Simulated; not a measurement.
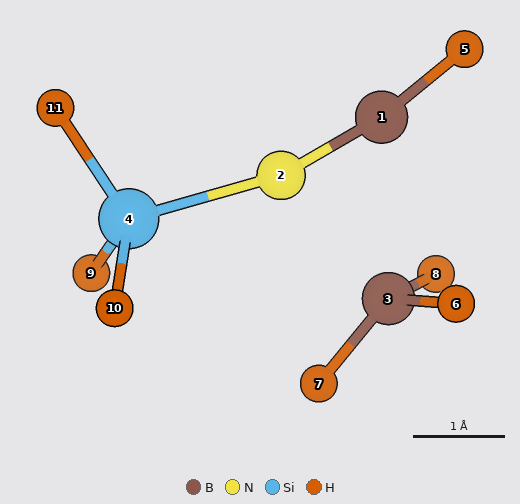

Figure 1. The starting structure (ball-and-stick view, seen at a tilt; atoms are numbered from 1 in the order of the input).

## B2SiNH7: molecular dynamics (part 1 of 3)

The run: molecular dynamics of B2SiNH7. Method and program: RKS B3LYP-D4/def2-SVP.

It belongs to a series of runs on one base structure; here: dynamics from the highest image of the converged band. Figures and captions count atoms from 1; the log counts them from 0 in places.

### The input
```yaml
crystal:
  periodic: [false, false, false]
  atoms:
    - { symbol: B, position_ang: [-0.571412, 1.179641, 0.965563] }
    - { symbol: "N", position_ang: [0.043389, 0.583042, 0.017447] }
    - { symbol: B, position_ang: [-0.699509, -0.840105, 0.89992] }
    - { symbol: Si, position_ang: [0.99936, 0.17614, -1.385351] }
    - { symbol: H, position_ang: [-1.070473, 1.893676, 1.762775] }
    - { symbol: H, position_ang: [-1.907517, -0.688634, 0.832262] }
    - { symbol: H, position_ang: [-0.293047, -1.750125, 0.21246] }
    - { symbol: H, position_ang: [-0.219189, -0.832766, 2.020432] }
    - { symbol: H, position_ang: [2.125862, -0.696507, -0.965942] }
    - { symbol: H, position_ang: [0.137518, -0.525567, -2.370843] }
    - { symbol: H, position_ang: [1.52022, 1.444203, -1.968227] }
basis:
  gaussian: { orbitals: def2-SVP }
hamiltonian:
  xc: b3lyp
  dispersion: d4
md:
  timestep: 0.5
  n_steps: 200
  ensemble: nve
  temperature: 100.0
  initial_velocities: maxwell_boltzmann
  seed: 5907
```

Hardware: 2 threads of AMD EPYC (Zen 3), 16 GiB of memory available, shared host.

Command:
```bash
dft run input.yaml --threads 2 --pin off --max-ram 3072MiB --backend cpu --events-out ev --progress --plain --runs-dir out
```

### The program's output
```
Engine: dft, x86_64-unknown-linux-gnu
Functional definition: B3LYP
  parameter a0 = 0.2
  parameter ax = 0.72
  parameter ac = 0.81
  exchange = (1 - a0 - ax)*slater_x + ax*b88_x + a0*exact_x
  correlation = (1 - ac)*vwn_rpa_c + ac*lyp_c
1046 factors; integrals over basis functions are off by at most 3.0e-4 eV
mean field evaluation 1: about -10824.5122 eV, gradient 5.0e1 eV
mean field evaluation 2: about -10810.2871 eV, gradient 9.1e1 eV
mean field evaluation 4: about -10830.2055 eV, gradient 3.8e0 eV
mean field evaluation 8: about -10830.2800 eV, gradient 8.6e-2 eV
mean field evaluation 16: about -10830.2800 eV, gradient 4.3e-5 eV
mean field -10830.28000550 eV, -398.0054491747 hartree, gradient 4.3e-5 eV, S^2 0.000000; 0 other end points of the search recorded, 0 dependent functions left out
the calculation of the forces begins
reference -10830.28028343 eV, -398.0054593885 hartree; 19, 19 occupied and 76, 76 virtual orbitals, 1046 factors
md step     0: t =     0.00 fs  T =   100.0 K  F+E_penalty+E_count = -10830.62995195 eV  E_kin = 0.116334 eV  conserved = -10830.51361795 eV  (25 SCF iters)
these checks for a lower state are left out or cut short: starts, cluster_reference, orbital_swaps, neighbouring_geometries, increment
1046 factors; integrals over basis functions are off by at most 3.0e-4 eV
mean field -10830.27782729 eV, -398.0053691270 hartree, gradient 7.2e-6 eV, S^2 0.000000; 0 other end points of the search recorded, 0 dependent functions left out
the calculation of the forces begins
reference -10830.27810553 eV, -398.0053793519 hartree; 19, 19 occupied and 76, 76 virtual orbitals, 1046 factors
md step     1: t =     0.50 fs  T =    98.2 K  F+E_penalty+E_count = -10830.62784567 eV  E_kin = 0.114251 eV  conserved = -10830.51359439 eV  (24 SCF iters)
[... from here on the SCF iterations and repeated set-up lines of each step are left out, up to the last step ...]
md step     2: t =     1.00 fs  T =    93.1 K  F+E_penalty+E_count = -10830.62188851 eV  E_kin = 0.108351 eV  conserved = -10830.51353773 eV  (24 SCF iters)
md step     3: t =     1.50 fs  T =    85.5 K  F+E_penalty+E_count = -10830.61296136 eV  E_kin = 0.099502 eV  conserved = -10830.51345930 eV  (24 SCF iters)
md step     4: t =     2.00 fs  T =    76.4 K  F+E_penalty+E_count = -10830.60229665 eV  E_kin = 0.088923 eV  conserved = -10830.51337366 eV  (24 SCF iters)
md step     5: t =     2.50 fs  T =    67.0 K  F+E_penalty+E_count = -10830.59126055 eV  E_kin = 0.077968 eV  conserved = -10830.51329284 eV  (23 SCF iters)
md step     6: t =     3.00 fs  T =    58.4 K  F+E_penalty+E_count = -10830.58114305 eV  E_kin = 0.067915 eV  conserved = -10830.51322793 eV  (23 SCF iters)
md step     7: t =     3.50 fs  T =    51.4 K  F+E_penalty+E_count = -10830.57297698 eV  E_kin = 0.059790 eV  conserved = -10830.51318733 eV  (23 SCF iters)
md step     8: t =     4.00 fs  T =    46.6 K  F+E_penalty+E_count = -10830.56740999 eV  E_kin = 0.054235 eV  conserved = -10830.51317485 eV  (23 SCF iters)
md step     9: t =     4.50 fs  T =    44.2 K  F+E_penalty+E_count = -10830.56464326 eV  E_kin = 0.051453 eV  conserved = -10830.51319012 eV  (23 SCF iters)
md step    10: t =     5.00 fs  T =    44.0 K  F+E_penalty+E_count = -10830.56443733 eV  E_kin = 0.051208 eV  conserved = -10830.51322887 eV  (22 SCF iters)
md step    11: t =     5.50 fs  T =    45.5 K  F+E_penalty+E_count = -10830.56618063 eV  E_kin = 0.052898 eV  conserved = -10830.51328311 eV  (23 SCF iters)
md step    12: t =     6.00 fs  T =    47.9 K  F+E_penalty+E_count = -10830.56901184 eV  E_kin = 0.055668 eV  conserved = -10830.51334358 eV  (23 SCF iters)
md step    13: t =     6.50 fs  T =    50.4 K  F+E_penalty+E_count = -10830.57197410 eV  E_kin = 0.058574 eV  conserved = -10830.51339982 eV  (23 SCF iters)
md step    14: t =     7.00 fs  T =    52.2 K  F+E_penalty+E_count = -10830.57418249 eV  E_kin = 0.060740 eV  conserved = -10830.51344278 eV  (23 SCF iters)
md step    15: t =     7.50 fs  T =    52.9 K  F+E_penalty+E_count = -10830.57497298 eV  E_kin = 0.061508 eV  conserved = -10830.51346507 eV  (23 SCF iters)
md step    16: t =     8.00 fs  T =    52.0 K  F+E_penalty+E_count = -10830.57401171 eV  E_kin = 0.060548 eV  conserved = -10830.51346367 eV  (23 SCF iters)
md step    17: t =     8.50 fs  T =    49.8 K  F+E_penalty+E_count = -10830.57134002 eV  E_kin = 0.057900 eV  conserved = -10830.51344015 eV  (23 SCF iters)
md step    18: t =     9.00 fs  T =    46.4 K  F+E_penalty+E_count = -10830.56734846 eV  E_kin = 0.053948 eV  conserved = -10830.51340009 eV  (23 SCF iters)
md step    19: t =     9.50 fs  T =    42.4 K  F+E_penalty+E_count = -10830.56268671 eV  E_kin = 0.049335 eV  conserved = -10830.51335181 eV  (23 SCF iters)
md step    20: t =    10.00 fs  T =    38.5 K  F+E_penalty+E_count = -10830.55813006 eV  E_kin = 0.044825 eV  conserved = -10830.51330497 eV  (23 SCF iters)
md step    21: t =    10.50 fs  T =    35.4 K  F+E_penalty+E_count = -10830.55443019 eV  E_kin = 0.041162 eV  conserved = -10830.51326773 eV  (26 SCF iters)
md step    22: t =    11.00 fs  T =    33.5 K  F+E_penalty+E_count = -10830.55218478 eV  E_kin = 0.038939 eV  conserved = -10830.51324607 eV  (23 SCF iters)
md step    23: t =    11.50 fs  T =    33.1 K  F+E_penalty+E_count = -10830.55174725 eV  E_kin = 0.038506 eV  conserved = -10830.51324165 eV  (23 SCF iters)
md step    24: t =    12.00 fs  T =    34.3 K  F+E_penalty+E_count = -10830.55319524 eV  E_kin = 0.039942 eV  conserved = -10830.51325312 eV  (23 SCF iters)
md step    25: t =    12.50 fs  T =    37.0 K  F+E_penalty+E_count = -10830.55635314 eV  E_kin = 0.043077 eV  conserved = -10830.51327624 eV  (23 SCF iters)
md step    26: t =    13.00 fs  T =    40.9 K  F+E_penalty+E_count = -10830.56085833 eV  E_kin = 0.047553 eV  conserved = -10830.51330546 eV  (23 SCF iters)
md step    27: t =    13.50 fs  T =    45.5 K  F+E_penalty+E_count = -10830.56624832 eV  E_kin = 0.052913 eV  conserved = -10830.51333534 eV  (22 SCF iters)
md step    28: t =    14.00 fs  T =    50.4 K  F+E_penalty+E_count = -10830.57204612 eV  E_kin = 0.058685 eV  conserved = -10830.51336151 eV  (23 SCF iters)
md step    29: t =    14.50 fs  T =    55.4 K  F+E_penalty+E_count = -10830.57782677 eV  E_kin = 0.064445 eV  conserved = -10830.51338175 eV  (23 SCF iters)
md step    30: t =    15.00 fs  T =    60.1 K  F+E_penalty+E_count = -10830.58325590 eV  E_kin = 0.069861 eV  conserved = -10830.51339530 eV  (23 SCF iters)
md step    31: t =    15.50 fs  T =    64.2 K  F+E_penalty+E_count = -10830.58810398 eV  E_kin = 0.074702 eV  conserved = -10830.51340238 eV  (23 SCF iters)
md step    32: t =    16.00 fs  T =    67.8 K  F+E_penalty+E_count = -10830.59224459 eV  E_kin = 0.078841 eV  conserved = -10830.51340361 eV  (23 SCF iters)
md step    33: t =    16.50 fs  T =    70.7 K  F+E_penalty+E_count = -10830.59564611 eV  E_kin = 0.082247 eV  conserved = -10830.51339953 eV  (23 SCF iters)
md step    34: t =    17.00 fs  T =    73.0 K  F+E_penalty+E_count = -10830.59836410 eV  E_kin = 0.084972 eV  conserved = -10830.51339163 eV  (23 SCF iters)
md step    35: t =    17.50 fs  T =    74.9 K  F+E_penalty+E_count = -10830.60052862 eV  E_kin = 0.087150 eV  conserved = -10830.51337908 eV  (24 SCF iters)
md step    36: t =    18.00 fs  T =    76.5 K  F+E_penalty+E_count = -10830.60233444 eV  E_kin = 0.088971 eV  conserved = -10830.51336390 eV  (24 SCF iters)
md step    37: t =    18.50 fs  T =    77.9 K  F+E_penalty+E_count = -10830.60401260 eV  E_kin = 0.090664 eV  conserved = -10830.51334886 eV  (24 SCF iters)
md step    38: t =    19.00 fs  T =    79.5 K  F+E_penalty+E_count = -10830.60578965 eV  E_kin = 0.092452 eV  conserved = -10830.51333724 eV  (24 SCF iters)
md step    39: t =    19.50 fs  T =    81.2 K  F+E_penalty+E_count = -10830.60783653 eV  E_kin = 0.094504 eV  conserved = -10830.51333236 eV  (24 SCF iters)
md step    40: t =    20.00 fs  T =    83.3 K  F+E_penalty+E_count = -10830.61021770 eV  E_kin = 0.096881 eV  conserved = -10830.51333654 eV  (24 SCF iters)
md step    41: t =    20.50 fs  T =    85.5 K  F+E_penalty+E_count = -10830.61285710 eV  E_kin = 0.099507 eV  conserved = -10830.51334985 eV  (24 SCF iters)
md step    42: t =    21.00 fs  T =    87.8 K  F+E_penalty+E_count = -10830.61553607 eV  E_kin = 0.102167 eV  conserved = -10830.51336898 eV  (24 SCF iters)
md step    43: t =    21.50 fs  T =    89.9 K  F+E_penalty+E_count = -10830.61793584 eV  E_kin = 0.104545 eV  conserved = -10830.51339057 eV  (24 SCF iters)
md step    44: t =    22.00 fs  T =    91.4 K  F+E_penalty+E_count = -10830.61971011 eV  E_kin = 0.106302 eV  conserved = -10830.51340835 eV  (26 SCF iters)
md step    45: t =    22.50 fs  T =    92.1 K  F+E_penalty+E_count = -10830.62058379 eV  E_kin = 0.107168 eV  conserved = -10830.51341573 eV  (24 SCF iters)
md step    46: t =    23.00 fs  T =    92.0 K  F+E_penalty+E_count = -10830.62044921 eV  E_kin = 0.107041 eV  conserved = -10830.51340835 eV  (24 SCF iters)
md step    47: t =    23.50 fs  T =    91.2 K  F+E_penalty+E_count = -10830.61943251 eV  E_kin = 0.106048 eV  conserved = -10830.51338499 eV  (23 SCF iters)
md step    48: t =    24.00 fs  T =    89.9 K  F+E_penalty+E_count = -10830.61791103 eV  E_kin = 0.104563 eV  conserved = -10830.51334829 eV  (23 SCF iters)
md step    49: t =    24.50 fs  T =    88.7 K  F+E_penalty+E_count = -10830.61646984 eV  E_kin = 0.103165 eV  conserved = -10830.51330460 eV  (23 SCF iters)
md step    50: t =    25.00 fs  T =    88.1 K  F+E_penalty+E_count = -10830.61580015 eV  E_kin = 0.102537 eV  conserved = -10830.51326297 eV  (23 SCF iters)
md step    51: t =    25.50 fs  T =    88.8 K  F+E_penalty+E_count = -10830.61655665 eV  E_kin = 0.103323 eV  conserved = -10830.51323342 eV  (23 SCF iters)
md step    52: t =    26.00 fs  T =    91.1 K  F+E_penalty+E_count = -10830.61920323 eV  E_kin = 0.105979 eV  conserved = -10830.51322403 eV  (23 SCF iters)
md step    53: t =    26.50 fs  T =    95.1 K  F+E_penalty+E_count = -10830.62388586 eV  E_kin = 0.110647 eV  conserved = -10830.51323912 eV  (23 SCF iters)
md step    54: t =    27.00 fs  T =   100.6 K  F+E_penalty+E_count = -10830.63036584 eV  E_kin = 0.117088 eV  conserved = -10830.51327769 eV  (23 SCF iters)
md step    55: t =    27.50 fs  T =   107.2 K  F+E_penalty+E_count = -10830.63803642 eV  E_kin = 0.124703 eV  conserved = -10830.51333318 eV  (23 SCF iters)
md step    56: t =    28.00 fs  T =   114.0 K  F+E_penalty+E_count = -10830.64602525 eV  E_kin = 0.132630 eV  conserved = -10830.51339504 eV  (23 SCF iters)
md step    57: t =    28.50 fs  T =   120.3 K  F+E_penalty+E_count = -10830.65336217 eV  E_kin = 0.139912 eV  conserved = -10830.51345056 eV  (23 SCF iters)
md step    58: t =    29.00 fs  T =   125.2 K  F+E_penalty+E_count = -10830.65917797 eV  E_kin = 0.145690 eV  conserved = -10830.51348784 eV  (23 SCF iters, 3 dispersion substeps)
md step    59: t =    29.50 fs  T =   128.4 K  F+E_penalty+E_count = -10830.66288977 eV  E_kin = 0.149391 eV  conserved = -10830.51349840 eV  (23 SCF iters, 3 dispersion substeps)
md step    60: t =    30.00 fs  T =   129.7 K  F+E_penalty+E_count = -10830.66433355 eV  E_kin = 0.150854 eV  conserved = -10830.51347908 eV  (23 SCF iters, 3 dispersion substeps)
md step    61: t =    30.50 fs  T =   129.3 K  F+E_penalty+E_count = -10830.66381466 eV  E_kin = 0.150382 eV  conserved = -10830.51343261 eV  (23 SCF iters, 3 dispersion substeps)
md step    62: t =    31.00 fs  T =   127.8 K  F+E_penalty+E_count = -10830.66206544 eV  E_kin = 0.148698 eV  conserved = -10830.51336701 eV  (24 SCF iters, 3 dispersion substeps)
md step    63: t =    31.50 fs  T =   126.2 K  F+E_penalty+E_count = -10830.66011925 eV  E_kin = 0.146825 eV  conserved = -10830.51329434 eV  (24 SCF iters, 3 dispersion substeps)
md step    64: t =    32.00 fs  T =   125.4 K  F+E_penalty+E_count = -10830.65912637 eV  E_kin = 0.145898 eV  conserved = -10830.51322796 eV  (24 SCF iters, 3 dispersion substeps)
md step    65: t =    32.50 fs  T =   126.3 K  F+E_penalty+E_count = -10830.66015077 eV  E_kin = 0.146973 eV  conserved = -10830.51317767 eV  (24 SCF iters, 3 dispersion substeps)
md step    66: t =    33.00 fs  T =   129.7 K  F+E_penalty+E_count = -10830.66399821 eV  E_kin = 0.150848 eV  conserved = -10830.51315066 eV  (23 SCF iters, 3 dispersion substeps)
md step    67: t =    33.50 fs  T =   135.8 K  F+E_penalty+E_count = -10830.67110107 eV  E_kin = 0.157952 eV  conserved = -10830.51314948 eV  (26 SCF iters, 3 dispersion substeps)
md step    68: t =    34.00 fs  T =   144.7 K  F+E_penalty+E_count = -10830.68148123 eV  E_kin = 0.168309 eV  conserved = -10830.51317206 eV  (23 SCF iters, 3 dispersion substeps)
md step    69: t =    34.50 fs  T =   156.1 K  F+E_penalty+E_count = -10830.69478513 eV  E_kin = 0.181573 eV  conserved = -10830.51321246 eV  (23 SCF iters, 3 dispersion substeps)
md step    70: t =    35.00 fs  T =   169.4 K  F+E_penalty+E_count = -10830.71037164 eV  E_kin = 0.197108 eV  conserved = -10830.51326326 eV  (23 SCF iters, 3 dispersion substeps)
md step    71: t =    35.50 fs  T =   184.0 K  F+E_penalty+E_count = -10830.72742566 eV  E_kin = 0.214108 eV  conserved = -10830.51331752 eV  (23 SCF iters, 3 dispersion substeps)
md step    72: t =    36.00 fs  T =   199.2 K  F+E_penalty+E_count = -10830.74507500 eV  E_kin = 0.231707 eV  conserved = -10830.51336822 eV  (23 SCF iters, 3 dispersion substeps)
md step    73: t =    36.50 fs  T =   214.1 K  F+E_penalty+E_count = -10830.76250356 eV  E_kin = 0.249094 eV  conserved = -10830.51340951 eV  (31 SCF iters, 3 dispersion substeps)
md step    74: t =    37.00 fs  T =   228.3 K  F+E_penalty+E_count = -10830.77905219 eV  E_kin = 0.265617 eV  conserved = -10830.51343533 eV  (31 SCF iters, 3 dispersion substeps)
md step    75: t =    37.50 fs  T =   241.4 K  F+E_penalty+E_count = -10830.79430994 eV  E_kin = 0.280869 eV  conserved = -10830.51344132 eV  (30 SCF iters, 3 dispersion substeps)
md step    76: t =    38.00 fs  T =   253.4 K  F+E_penalty+E_count = -10830.80818341 eV  E_kin = 0.294759 eV  conserved = -10830.51342490 eV  (31 SCF iters, 3 dispersion substeps)
md step    77: t =    38.50 fs  T =   264.4 K  F+E_penalty+E_count = -10830.82093409 eV  E_kin = 0.307547 eV  conserved = -10830.51338678 eV  (31 SCF iters, 3 dispersion substeps)
md step    78: t =    39.00 fs  T =   274.9 K  F+E_penalty+E_count = -10830.83316640 eV  E_kin = 0.319835 eV  conserved = -10830.51333131 eV  (31 SCF iters, 3 dispersion substeps)
md step    79: t =    39.50 fs  T =   285.8 K  F+E_penalty+E_count = -10830.84575747 eV  E_kin = 0.332491 eV  conserved = -10830.51326656 eV  (30 SCF iters, 3 dispersion substeps)
md step    80: t =    40.00 fs  T =   297.9 K  F+E_penalty+E_count = -10830.85973034 eV  E_kin = 0.346527 eV  conserved = -10830.51320308 eV  (30 SCF iters, 3 dispersion substeps)
md step    81: t =    40.50 fs  T =   312.0 K  F+E_penalty+E_count = -10830.87608987 eV  E_kin = 0.362938 eV  conserved = -10830.51315168 eV  (30 SCF iters, 3 dispersion substeps)
md step    82: t =    41.00 fs  T =   328.8 K  F+E_penalty+E_count = -10830.89565475 eV  E_kin = 0.382533 eV  conserved = -10830.51312141 eV  (30 SCF iters, 3 dispersion substeps)
md step    83: t =    41.50 fs  T =   348.8 K  F+E_penalty+E_count = -10830.91892188 eV  E_kin = 0.405805 eV  conserved = -10830.51311692 eV  (30 SCF iters, 3 dispersion substeps)
md step    84: t =    42.00 fs  T =   372.1 K  F+E_penalty+E_count = -10830.94599601 eV  E_kin = 0.432858 eV  conserved = -10830.51313801 eV  (30 SCF iters, 3 dispersion substeps)
md step    85: t =    42.50 fs  T =   398.3 K  F+E_penalty+E_count = -10830.97659661 eV  E_kin = 0.463416 eV  conserved = -10830.51318039 eV  (30 SCF iters, 3 dispersion substeps)
md step    86: t =    43.00 fs  T =   427.1 K  F+E_penalty+E_count = -10831.01013191 eV  E_kin = 0.496895 eV  conserved = -10830.51323714 eV  (26 SCF iters, 3 dispersion substeps)
md step    87: t =    43.50 fs  T =   457.7 K  F+E_penalty+E_count = -10831.04581035 eV  E_kin = 0.532510 eV  conserved = -10830.51330067 eV  (30 SCF iters, 3 dispersion substeps)
md step    88: t =    44.00 fs  T =   489.4 K  F+E_penalty+E_count = -10831.08275147 eV  E_kin = 0.569386 eV  conserved = -10830.51336542 eV  (30 SCF iters, 3 dispersion substeps)
md step    89: t =    44.50 fs  T =   521.5 K  F+E_penalty+E_count = -10831.12006495 eV  E_kin = 0.606637 eV  conserved = -10830.51342822 eV  (30 SCF iters, 3 dispersion substeps)
md step    90: t =    45.00 fs  T =   553.1 K  F+E_penalty+E_count = -10831.15689506 eV  E_kin = 0.643407 eV  conserved = -10830.51348772 eV  (30 SCF iters, 3 dispersion substeps)
```

Time and hardware: the B3LYP-D4/def2-SVP dynamics run behind this (11 atoms in its input) took 8 min of wall time on 2 threads of AMD EPYC 7R13 (Zen 3). The machine was shared, and the program was a development build.
